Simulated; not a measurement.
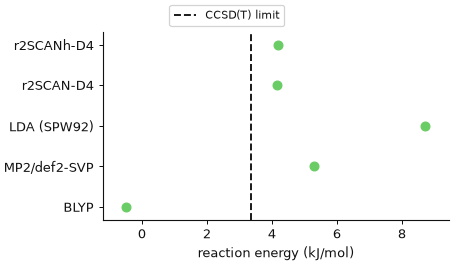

Electronic reaction energy of CH₅BOS (BSCO) + H₂Se ([SeH2]) → CH₄OSe (OC[SeH]) + BH₃S (BS) (SMILES in brackets) at several levels (functionals in def2-TZVPP unless a basis is named), isolated molecules at PBE0-D4 triple-zeta geometries, minima by their frequencies, no zero-point or thermal terms. The line is frozen-core CCSD(T) at the basis limit (MP2 extrapolated from triple and quadruple zeta, plus CCSD(T) less MP2 in a smaller set). No dispersion term is added to BLYP. The distance of MP2/def2-SVP to the limit includes basis error.

What range do the values span, the line included?

Answer. From −0.5 kJ/mol (BLYP) to 8.7 kJ/mol (LDA (SPW92)).

What do zero-point energy and temperature add?

Answer. Zero-point change 3.4 kJ/mol; at 298.15 K and 1 bar the CCSD(T) limit plus thermal terms gives an enthalpy of reaction of 5.5 and a free energy of 3.0 kJ/mol (harmonic PBE0-D4 modes, ideal gas).

Caveats: no scalar relativity up to krypton; outer-core shells are correlated without core-valence functions, which makes the correlated values less sure; one conformer of each flexible molecule.
